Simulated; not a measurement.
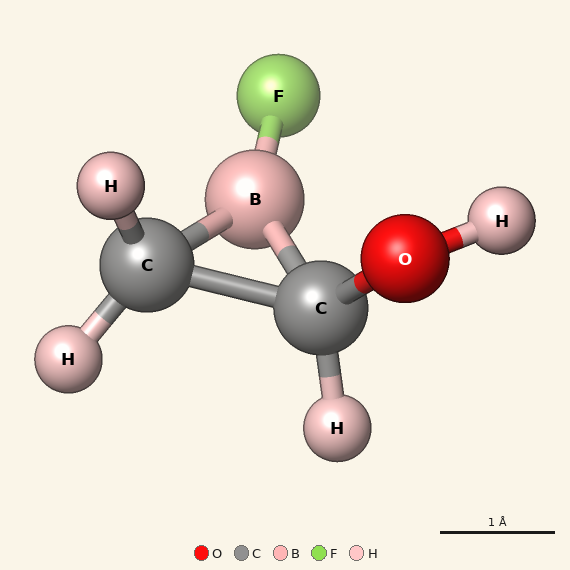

Atoms fade into the background with distance from the viewer. The geometry was computed by an optimisation with PBE0-D4/def2-TZVP. Masses are those of the most abundant isotopes; constants are for the rigid equilibrium geometry.

### Classify the rotor and give the rotational constants (GHz).

An asymmetric top (C1): A = 9.77, B = 3.69, C = 2.95 GHz. Ray's parameter κ is −0.78, nearer the prolate limit.

Timing: the PBE0-D4/def2-TZVP relaxation behind this (9 atoms in its input) needed 40 s (wall time) on 2 threads of Arm Neoverse V1. The host was shared, and the program was a development build.
